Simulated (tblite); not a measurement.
## Run report: C$_{7}$H$_{6}$FNSi, geometry relaxation (part 1 of 2)

- system: C$_{7}$H$_{6}$FNSi
- method: GFN2-xTB geometry optimisation, gas phase (tblite 0.8.0)

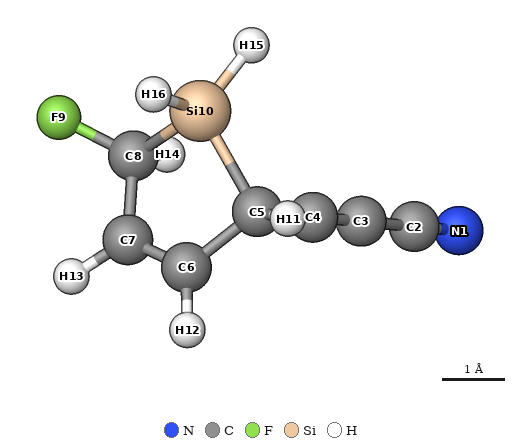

Fig. 1: The starting structure (ball-and-stick view, seen at a tilt; atoms are numbered from 1 in the order of the input).

Results in brief:

```tsv
quantity	value
outcome	converged
total energy	−742.6536 eV
hardware	1 CPU thread, shared host
wall time	0.87 s
peak memory	0.18 GiB
```

The input:
```
{"job": {"kind": "relax", "xc": "GFN2-xTB", "basis": "xTB"}, "charge": 0, "multiplicity": 1}
N      4.777900     0.971400     0.747900
C      3.723600     0.494000     0.580000
C      2.459100    -0.095800     0.388300
C      1.340400    -0.568700     0.201400
C      0.018900    -1.176400     0.002300
C     -0.646400    -0.530200    -1.165600
C     -1.260900     0.562700    -0.939500
C     -1.277700     1.108600     0.437700
F     -2.444800     1.767900     0.734600
Si    -1.127300    -0.512100     1.361100
H      0.040900    -2.259900    -0.026800
H     -0.580400    -1.009500    -2.170000
H     -1.802600     1.125700    -1.743800
H     -0.378200     1.716100     0.646900
H     -0.458200    -0.374900     2.636300
H     -2.391500    -1.210000     1.367700
```

The first line tells a small driver script what to run in tblite; the rest is the geometry in Å.

Launch command:
```bash
OMP_NUM_THREADS=1 python <driver script> task.json out
```

Log:
```
step      E/eV     max force
  0    -742.10281    4.593
  1    -742.19196    4.609
  2    -742.35299    3.254
  3    -742.36443    3.828
  4    -742.47663    0.474
  5    -742.50237    0.422
  6    -742.53025    1.808
  7    -742.53832    1.346
  8    -742.55167    0.307
  9    -742.55655    0.181
 10    -742.56439    0.381
 11    -742.56888    0.322
 12    -742.57309    0.150
 13    -742.57547    0.140
 14    -742.57693    0.120
 15    -742.57812    0.100
 16    -742.57964    0.122
 17    -742.58153    0.141
 18    -742.58374    0.147
 19    -742.58600    0.126
 20    -742.58817    0.135
 21    -742.59020    0.109
 22    -742.59200    0.107
 23    -742.59355    0.101
 24    -742.59516    0.112
 25    -742.59726    0.118
 26    -742.60004    0.140
 27    -742.60328    0.157
 28    -742.60626    0.126
 29    -742.60860    0.134
 30    -742.61082    0.139
 31    -742.61317    0.124
 32    -742.61496    0.110
 33    -742.61594    0.060
 34    -742.61641    0.047
 35    -742.61681    0.055
 36    -742.61733    0.063
 37    -742.61792    0.076
 38    -742.61856    0.070
 39    -742.61921    0.066
 40    -742.61988    0.069
 41    -742.62057    0.068
 42    -742.62134    0.078
 43    -742.62221    0.078
 44    -742.62319    0.078
 45    -742.62415    0.074
 46    -742.62497    0.079
 47    -742.62573    0.068
 48    -742.62651    0.065
 49    -742.62743    0.078
 50    -742.62815    0.078
 51    -742.62900    0.074
 52    -742.62994    0.091
 53    -742.63116    0.100
 54    -742.63268    0.093
 55    -742.63458    0.124
 56    -742.63682    0.140
 57    -742.63898    0.126
 58    -742.63774    0.318
 59    -742.64148    0.093
 60    -742.64213    0.089
 61    -742.64316    0.085
 62    -742.64373    0.083
 63    -742.64535    0.116
 64    -742.64616    0.074
 65    -742.64683    0.070
 66    -742.64758    0.083
 67    -742.64856    0.088
 68    -742.64936    0.080
 69    -742.64985    0.047
 70    -742.65018    0.066
 71    -742.65049    0.074
 72    -742.65080    0.059
 73    -742.65106    0.065
 74    -742.65125    0.034
 75    -742.65142    0.029
 76    -742.65160    0.055
 77    -742.65175    0.054
 78    -742.65191    0.047
 79    -742.65201    0.037
 80    -742.65210    0.024
 81    -742.65215    0.025
 82    -742.65225    0.027
 83    -742.65229    0.016
 84    -742.65232    0.012
 85    -742.65235    0.016
 86    -742.65238    0.018
 87    -742.65241    0.021
 88    -742.65247    0.024
 89    -742.65254    0.028
 90    -742.65262    0.036
 91    -742.65272    0.042
 92    -742.65282    0.030
 93    -742.65291    0.021
 94    -742.65299    0.022
 95    -742.65306    0.026
 96    -742.65314    0.024
 97    -742.65322    0.018
 98    -742.65328    0.024
 99    -742.65333    0.027
100    -742.65338    0.025
101    -742.65343    0.017
102    -742.65348    0.014
103    -742.65352    0.016
104    -742.65355    0.022
105    -742.65358    0.029
106    -742.65361    0.009
```

Trajectory as extended XYZ (Å, eV, eV/Å), 30 of the 107 frames kept, from step=0 to step=106:
```
16
Properties=species:S:1:pos:R:3:forces:R:3 step=0 energy=-742.10281
N     4.7779    0.9714    0.7479   -2.3120  -1.0320  -0.3770
C     3.7236    0.4940    0.5800    0.3480   0.1200   0.0870
C     2.4591   -0.0958    0.3883   -0.0240   0.1410  -0.0690
C     1.3404   -0.5687    0.2014    1.0400  -0.1470   0.1330
C     0.0189   -1.1764    0.0023    1.1310   0.3960   0.4020
C    -0.6464   -0.5302   -1.1656    1.5480  -3.2630  -1.9770
C    -1.2609    0.5627   -0.9395   -2.2980   3.7630  -1.2850
C    -1.2777    1.1086    0.4377    0.2790  -0.0820   0.1720
F    -2.4448    1.7679    0.7346    0.0840   0.5960  -0.0990
Si   -1.1273   -0.5121    1.3611    0.0380  -0.6090   1.3950
H     0.0409   -2.2599   -0.0268    0.4020  -0.0990  -0.2470
H    -0.5804   -1.0095   -2.1700    0.0160   0.4430   0.8910
H    -1.8026    1.1257   -1.7438    0.5380  -0.4520   0.8330
H    -0.3782    1.7161    0.6469   -0.6240   0.4520  -0.1810
H    -0.4582   -0.3749    2.6363    0.0940  -0.0420   0.3210
H    -2.3915   -1.2100    1.3677   -0.2580  -0.1860   0.0040
16
Properties=species:S:1:pos:R:3:forces:R:3 step=4 energy=-742.47663
N     4.7316    0.9511    0.7403   -0.2430  -0.1000  -0.0390
C     3.6939    0.4790    0.5763   -0.2190  -0.1160  -0.0330
C     2.4620   -0.0888    0.3860   -0.0900   0.0010  -0.0460
C     1.3677   -0.5846    0.2039   -0.0550  -0.3630  -0.0560
C     0.0544   -1.1634    0.0109    0.0200   0.0530  -0.0070
C    -0.6359   -0.5471   -1.1879    0.2250  -0.0550  -0.0700
C    -1.2731    0.5924   -0.9720   -0.0290   0.1580  -0.1040
C    -1.2770    1.1004    0.4356   -0.0660  -0.1020  -0.0290
F    -2.4367    1.7945    0.7323    0.1910   0.2610  -0.1030
Si   -1.1245   -0.5328    1.4008    0.0960  -0.0970   0.1940
H     0.0645   -2.2575   -0.0364    0.3950   0.1760  -0.1530
H    -0.5753   -1.0082   -2.1626    0.1170  -0.0190   0.0920
H    -1.8022    1.1304   -1.7392   -0.0290   0.1040  -0.0070
H    -0.4042    1.7398    0.6398   -0.3670   0.2730  -0.1260
H    -0.4497   -0.3765    2.6620    0.1280  -0.0350   0.4410
H    -2.4030   -1.2198    1.3690   -0.0740  -0.1390   0.0460
16
Properties=species:S:1:pos:R:3:forces:R:3 step=7 energy=-742.53832
N     4.6950    0.9361    0.7345    0.3690   0.1760   0.0680
C     3.6623    0.4621    0.5713    0.0370  -0.0100  -0.0230
C     2.4466   -0.0894    0.3788   -1.1850  -0.6040  -0.2050
C     1.3681   -0.6310    0.1980    1.0010   0.5790   0.1790
C     0.0602   -1.1562    0.0117   -0.4450  -0.2400  -0.0050
C    -0.6151   -0.5389   -1.1923   -0.1450   0.2660  -0.0120
C    -1.2682    0.6002   -0.9857    0.0290  -0.2080   0.0590
C    -1.2853    1.0889    0.4307    0.0010   0.1740   0.0790
F    -2.4149    1.8327    0.7187   -0.1670  -0.0260  -0.0820
Si   -1.1127   -0.5471    1.4349   -0.0090   0.1830   0.0130
H     0.1189   -2.2399   -0.0590    0.0230  -0.1720  -0.1280
H    -0.5568   -1.0143   -2.1575    0.1590  -0.0080   0.0020
H    -1.8085    1.1481   -1.7441    0.0980  -0.0360   0.0680
H    -0.4532    1.7789    0.6222    0.0730  -0.0010  -0.0620
H    -0.4341   -0.3825    2.7200   -0.0940  -0.0820  -0.0480
H    -2.4101   -1.2386    1.3763    0.2550   0.0060   0.0950
16
Properties=species:S:1:pos:R:3:forces:R:3 step=11 energy=-742.56888
N     4.6959    0.9376    0.7358   -0.1560  -0.0740  -0.0250
C     3.6624    0.4588    0.5676   -0.0880  -0.0430  -0.0260
C     2.4322   -0.0999    0.3737    0.3010   0.1100   0.0330
C     1.3594   -0.6307    0.1984   -0.2470  -0.0470  -0.0070
C     0.0385   -1.1701    0.0133    0.2120   0.0160   0.0060
C    -0.6160   -0.5315   -1.1923    0.0140  -0.1770   0.0640
C    -1.2725    0.5972   -0.9768   -0.0200   0.0760  -0.0030
C    -1.2905    1.1021    0.4353   -0.0160   0.0260  -0.0270
F    -2.4299    1.8378    0.7050   -0.0670  -0.0190  -0.0310
Si   -1.1081   -0.5289    1.4407    0.0520   0.0070  -0.0330
H     0.1301   -2.2545   -0.0805   -0.1150   0.0080  -0.0410
H    -0.5330   -1.0125   -2.1547    0.0680   0.0900   0.0140
H    -1.7982    1.1496   -1.7380    0.0280   0.0370  -0.0070
H    -0.4542    1.7910    0.6107    0.0010   0.0470  -0.0260
H    -0.4416   -0.3937    2.7288   -0.0140  -0.0210   0.0240
H    -2.3821   -1.2432    1.3916    0.0450  -0.0370   0.0860
16
Properties=species:S:1:pos:R:3:forces:R:3 step=15 energy=-742.57812
N     4.6824    0.9317    0.7339    0.0580   0.0240   0.0020
C     3.6516    0.4516    0.5623    0.0390   0.0190   0.0070
C     2.4306   -0.1073    0.3689   -0.0670  -0.0430  -0.0210
C     1.3514   -0.6292    0.2009    0.0590  -0.0310  -0.0110
C     0.0429   -1.1764    0.0151   -0.1000   0.0080   0.0030
C    -0.6175   -0.5372   -1.1839    0.0130   0.0850  -0.0330
C    -1.2704    0.5972   -0.9751    0.0290   0.0000  -0.0140
C    -1.2952    1.1107    0.4332    0.0070  -0.0380  -0.0030
F    -2.4444    1.8379    0.6920    0.0090  -0.0570  -0.0050
Si   -1.0969   -0.5207    1.4426   -0.0060  -0.0210   0.0270
H     0.1222   -2.2598   -0.0969   -0.0570   0.0100   0.0520
H    -0.5085   -0.9985   -2.1518    0.0160   0.0270  -0.0200
H    -1.7877    1.1565   -1.7374    0.0330  -0.0040  -0.0290
H    -0.4619    1.8082    0.5993   -0.0600   0.0260  -0.0010
H    -0.4461   -0.4025    2.7407    0.0180   0.0170  -0.0060
H    -2.3602   -1.2532    1.4147    0.0090  -0.0220   0.0510
16
Properties=species:S:1:pos:R:3:forces:R:3 step=18 energy=-742.58374
N     4.6815    0.9306    0.7319   -0.0280  -0.0040  -0.0080
C     3.6504    0.4501    0.5598    0.0100  -0.0260  -0.0110
C     2.4301   -0.1165    0.3631    0.1160   0.0610   0.0190
C     1.3506   -0.6367    0.1997   -0.0740  -0.1240  -0.0300
C     0.0355   -1.1754    0.0167    0.0230  -0.0030  -0.0200
C    -0.6135   -0.5318   -1.1836    0.0880   0.0270  -0.0830
C    -1.2625    0.6020   -0.9792   -0.0370   0.0590   0.0160
C    -1.2965    1.1075    0.4294   -0.0440   0.0190   0.0470
F    -2.4547    1.8196    0.6836   -0.0820  -0.0240   0.0270
Si   -1.0892   -0.5220    1.4455   -0.0860   0.0760   0.0710
H     0.0918   -2.2583   -0.0918    0.0250  -0.0540   0.0310
H    -0.4890   -0.9773   -2.1547    0.0210  -0.0550  -0.0740
H    -1.7719    1.1614   -1.7456    0.0200   0.0300  -0.0340
H    -0.4805    1.8248    0.5931    0.0030  -0.0120   0.0310
H    -0.4437   -0.4025    2.7453    0.0480   0.0340  -0.0040
H    -2.3460   -1.2664    1.4455   -0.0040  -0.0050   0.0210
16
Properties=species:S:1:pos:R:3:forces:R:3 step=22 energy=-742.59200
N     4.6742    0.9284    0.7273   -0.0090  -0.0010  -0.0070
C     3.6478    0.4391    0.5522   -0.0050  -0.0320  -0.0160
C     2.4293   -0.1299    0.3542   -0.0840  -0.0650  -0.0070
C     1.3549   -0.6677    0.1954    0.0770   0.0250   0.0300
C     0.0271   -1.1762    0.0155    0.0110  -0.0110   0.0080
C    -0.5912   -0.5144   -1.1961   -0.0220  -0.0170   0.0560
C    -1.2527    0.6135   -0.9858    0.0340  -0.0430  -0.0210
C    -1.3115    1.1094    0.4294   -0.0600   0.0090  -0.0490
F    -2.4909    1.7900    0.6765   -0.0570   0.0030   0.0090
Si   -1.0895   -0.5093    1.4602    0.0610  -0.0200  -0.0850
H     0.0552   -2.2641   -0.0808    0.0260   0.0360  -0.0180
H    -0.4518   -0.9553   -2.1716    0.0160   0.0220   0.0540
H    -1.7425    1.1788   -1.7629    0.0250   0.0300   0.0380
H    -0.5127    1.8483    0.5920   -0.0400  -0.0430   0.0700
H    -0.4273   -0.3936    2.7547    0.0350   0.0640  -0.0560
H    -2.3260   -1.2883    1.4981   -0.0090   0.0440  -0.0070
16
Properties=species:S:1:pos:R:3:forces:R:3 step=26 energy=-742.60004
N     4.6652    0.9257    0.7201    0.0130  -0.0150  -0.0190
C     3.6474    0.4202    0.5416    0.0240   0.0150   0.0200
C     2.4299   -0.1505    0.3489    0.1350   0.0110   0.0120
C     1.3618   -0.6969    0.1974   -0.1310  -0.0200  -0.0150
C     0.0260   -1.1789    0.0165   -0.0320  -0.0070   0.0040
C    -0.5754   -0.5060   -1.1954   -0.0240   0.0270  -0.0130
C    -1.2405    0.6205   -0.9925   -0.0560   0.0790   0.0660
C    -1.3419    1.1094    0.4225    0.0400  -0.0890   0.1010
F    -2.5409    1.7592    0.6721    0.0710  -0.0390  -0.0970
Si   -1.0807   -0.5019    1.4528   -0.0700  -0.0290   0.1000
H     0.0298   -2.2647   -0.0740    0.0370  -0.0600  -0.0570
H    -0.4155   -0.9324   -2.1732    0.0300  -0.0010   0.0220
H    -1.7083    1.2025   -1.7699    0.0090  -0.0160  -0.0310
H    -0.5537    1.8519    0.6166   -0.0980   0.0390   0.0020
H    -0.3994   -0.3604    2.7359    0.0330   0.0600  -0.0620
H    -2.3113   -1.2889    1.5392    0.0180   0.0450  -0.0330
16
Properties=species:S:1:pos:R:3:forces:R:3 step=29 energy=-742.60860
N     4.6537    0.9185    0.7064    0.0140  -0.0270  -0.0240
C     3.6457    0.3933    0.5285   -0.0120  -0.0090   0.0190
C     2.4330   -0.1900    0.3379    0.0240  -0.0400   0.0070
C     1.3612   -0.7365    0.1996   -0.0040   0.1100   0.0010
C     0.0131   -1.1871    0.0191    0.0470  -0.0170  -0.0160
C    -0.5574   -0.4860   -1.1930    0.0330  -0.0230  -0.0020
C    -1.2271    0.6380   -0.9933    0.0070  -0.0150   0.0230
C    -1.3793    1.0984    0.4255    0.0240   0.0510   0.0180
F    -2.6026    1.7106    0.6436   -0.0460  -0.0680  -0.0380
Si   -1.0719   -0.4963    1.4604   -0.0430   0.0060   0.0430
H    -0.0006   -2.2732   -0.0813   -0.0090  -0.0210  -0.0620
H    -0.3493   -0.8934   -2.1694   -0.0120   0.0130  -0.0220
H    -1.6545    1.2357   -1.7835   -0.0100  -0.0270   0.0290
H    -0.6352    1.8748    0.6447    0.0320   0.0600  -0.0030
H    -0.3544   -0.3075    2.7108    0.0790   0.0600   0.0470
H    -2.2821   -1.2903    1.6023   -0.1220  -0.0520  -0.0200
16
Properties=species:S:1:pos:R:3:forces:R:3 step=33 energy=-742.61594
N     4.6534    0.9087    0.6920    0.0210  -0.0180  -0.0060
C     3.6484    0.3745    0.5249    0.0230  -0.0230  -0.0080
C     2.4435   -0.2234    0.3354   -0.0270   0.0070   0.0220
C     1.3567   -0.7402    0.2024    0.0040  -0.0140   0.0180
C     0.0097   -1.1941    0.0206   -0.0300   0.0260   0.0300
C    -0.5436   -0.4766   -1.1889    0.0090   0.0070   0.0010
C    -1.2149    0.6457   -0.9872    0.0550  -0.0120  -0.0060
C    -1.3992    1.0951    0.4312   -0.0010  -0.0040  -0.0190
F    -2.6497    1.6631    0.6175   -0.0340  -0.0330   0.0150
Si   -1.0747   -0.4969    1.4709    0.0160  -0.0010  -0.0200
H    -0.0151   -2.2800   -0.0991    0.0350   0.0490  -0.0030
H    -0.3147   -0.8675   -2.1674   -0.0260   0.0010  -0.0220
H    -1.6238    1.2496   -1.7825   -0.0250  -0.0110   0.0370
H    -0.6851    1.8955    0.6692   -0.0120   0.0250  -0.0260
H    -0.3082   -0.2532    2.6895   -0.0280  -0.0140  -0.0130
H    -2.2902   -1.2912    1.6300    0.0190   0.0160   0.0020
16
Properties=species:S:1:pos:R:3:forces:R:3 step=37 energy=-742.61792
N     4.6574    0.9003    0.6867    0.0180  -0.0330  -0.0140
C     3.6526    0.3647    0.5226    0.0010  -0.0070   0.0090
C     2.4430   -0.2271    0.3406    0.0230   0.0130   0.0150
C     1.3561   -0.7432    0.2078    0.0180   0.0210   0.0200
C     0.0074   -1.1902    0.0237    0.0570  -0.0100  -0.0500
C    -0.5372   -0.4743   -1.1898   -0.0070   0.0140  -0.0070
C    -1.2050    0.6486   -0.9864   -0.0680   0.0210   0.0060
C    -1.4026    1.0951    0.4305   -0.0020   0.0120   0.0120
F    -2.6646    1.6434    0.6137    0.0230  -0.0340  -0.0170
Si   -1.0740   -0.4950    1.4709    0.0000   0.0260   0.0000
H    -0.0110   -2.2732   -0.1032   -0.0030  -0.0370   0.0150
H    -0.3130   -0.8622   -2.1715   -0.0020  -0.0070   0.0250
H    -1.6236    1.2506   -1.7760   -0.0120   0.0190  -0.0280
H    -0.7002    1.9070    0.6669   -0.0380   0.0080   0.0030
H    -0.3050   -0.2465    2.6853   -0.0130  -0.0130   0.0120
H    -2.2877   -1.2891    1.6369    0.0050   0.0090  -0.0010
16
Properties=species:S:1:pos:R:3:forces:R:3 step=40 energy=-742.61988
N     4.6641    0.8812    0.6723    0.0650  -0.0200  -0.0110
C     3.6596    0.3427    0.5175    0.0180   0.0180   0.0330
C     2.4480   -0.2445    0.3463   -0.0130  -0.0150   0.0010
C     1.3583   -0.7556    0.2183    0.0310   0.0240  -0.0300
C     0.0083   -1.1892    0.0215   -0.0160  -0.0090   0.0100
C    -0.5246   -0.4607   -1.1904   -0.0060   0.0160   0.0190
C    -1.1969    0.6598   -0.9855   -0.0270  -0.0400  -0.0330
C    -1.4200    1.0934    0.4311   -0.0250   0.0190  -0.0430
F    -2.7039    1.5921    0.5964   -0.0390   0.0150   0.0090
Si   -1.0693   -0.4876    1.4722    0.0460  -0.0150  -0.0160
H    -0.0215   -2.2727   -0.1070   -0.0030  -0.0020   0.0030
H    -0.2886   -0.8407   -2.1724   -0.0020  -0.0030   0.0170
H    -1.6061    1.2659   -1.7775   -0.0090   0.0150  -0.0150
H    -0.7541    1.9320    0.6743   -0.0100   0.0100   0.0230
H    -0.2872   -0.2211    2.6726    0.0060  -0.0100   0.0460
H    -2.2738   -1.2860    1.6692   -0.0150  -0.0020  -0.0120
16
Properties=species:S:1:pos:R:3:forces:R:3 step=44 energy=-742.62319
N     4.6993    0.8435    0.6524   -0.0050  -0.0360   0.0120
C     3.6797    0.3256    0.5263    0.0270  -0.0080  -0.0110
C     2.4590   -0.2492    0.3651    0.0550   0.0310   0.0090
C     1.3672   -0.7515    0.2239   -0.0150   0.0000  -0.0520
C     0.0161   -1.1830    0.0193    0.0160   0.0410   0.0230
C    -0.5179   -0.4486   -1.1895   -0.0320  -0.0500  -0.0170
C    -1.2036    0.6643   -0.9902    0.0260   0.0380   0.0300
C    -1.4373    1.0959    0.4249   -0.0380  -0.0390   0.0560
F    -2.7420    1.5435    0.5863   -0.0280   0.0390   0.0090
Si   -1.0578   -0.4811    1.4686   -0.0420   0.0260   0.0530
H    -0.0139   -2.2674   -0.1096   -0.0090   0.0410  -0.0120
H    -0.2867   -0.8329   -2.1698    0.0300   0.0000  -0.0280
H    -1.6129    1.2763   -1.7791    0.0090  -0.0500  -0.0210
H    -0.8060    1.9590    0.6780   -0.0230  -0.0280  -0.0230
H    -0.2831   -0.2121    2.6757    0.0010  -0.0070  -0.0010
H    -2.2675   -1.2734    1.6762    0.0280   0.0040  -0.0260
16
Properties=species:S:1:pos:R:3:forces:R:3 step=48 energy=-742.62651
N     4.7328    0.8104    0.6440    0.0150  -0.0080   0.0320
C     3.7001    0.3159    0.5334    0.0110  -0.0400  -0.0370
C     2.4708   -0.2425    0.3808   -0.0400  -0.0060  -0.0290
C     1.3778   -0.7370    0.2152    0.0180   0.0350   0.0110
C     0.0249   -1.1692    0.0211   -0.0090   0.0130  -0.0140
C    -0.5244   -0.4491   -1.1901    0.0200   0.0480   0.0190
C    -1.2094    0.6653   -0.9895   -0.0460  -0.0440   0.0130
C    -1.4536    1.0945    0.4272   -0.0120   0.0380  -0.0310
F    -2.7651    1.5293    0.5868    0.0370  -0.0060  -0.0110
Si   -1.0554   -0.4738    1.4736    0.0120   0.0030  -0.0300
H    -0.0028   -2.2534   -0.1115    0.0030   0.0230   0.0310
H    -0.2910   -0.8352   -2.1712    0.0100   0.0310   0.0330
H    -1.6260    1.2671   -1.7829    0.0060  -0.0320   0.0100
H    -0.8341    1.9674    0.6742   -0.0170  -0.0220   0.0010
H    -0.2867   -0.2163    2.6856    0.0080   0.0120   0.0020
H    -2.2656   -1.2646    1.6618   -0.0160  -0.0460   0.0000
16
Properties=species:S:1:pos:R:3:forces:R:3 step=51 energy=-742.62900
N     4.7632    0.7634    0.6287    0.0010  -0.0330   0.0170
C     3.7253    0.2779    0.5252    0.0070  -0.0010   0.0030
C     2.4846   -0.2597    0.3890    0.0310   0.0030  -0.0570
C     1.3869   -0.7398    0.2163   -0.0270   0.0010   0.0040
C     0.0290   -1.1551    0.0213   -0.0160   0.0000   0.0720
C    -0.5110   -0.4287   -1.1867    0.0500   0.0230   0.0260
C    -1.2118    0.6745   -0.9865   -0.0090  -0.0120  -0.0380
C    -1.4925    1.0933    0.4255    0.0050  -0.0240  -0.0180
F    -2.8251    1.4634    0.5644   -0.0190   0.0080   0.0020
Si   -1.0468   -0.4603    1.4766   -0.0340  -0.0030   0.0110
H    -0.0153   -2.2380   -0.1107    0.0280  -0.0080   0.0170
H    -0.2546   -0.8009   -2.1668    0.0030   0.0280   0.0030
H    -1.6071    1.2733   -1.7907   -0.0630   0.0310  -0.0060
H    -0.9234    1.9952    0.6830    0.0230  -0.0050  -0.0060
H    -0.2632   -0.1844    2.6767   -0.0090   0.0160  -0.0190
H    -2.2460   -1.2652    1.6933    0.0300  -0.0240  -0.0110
```

Hardware: one thread of Arm Neoverse V1. The machine was shared with other jobs.
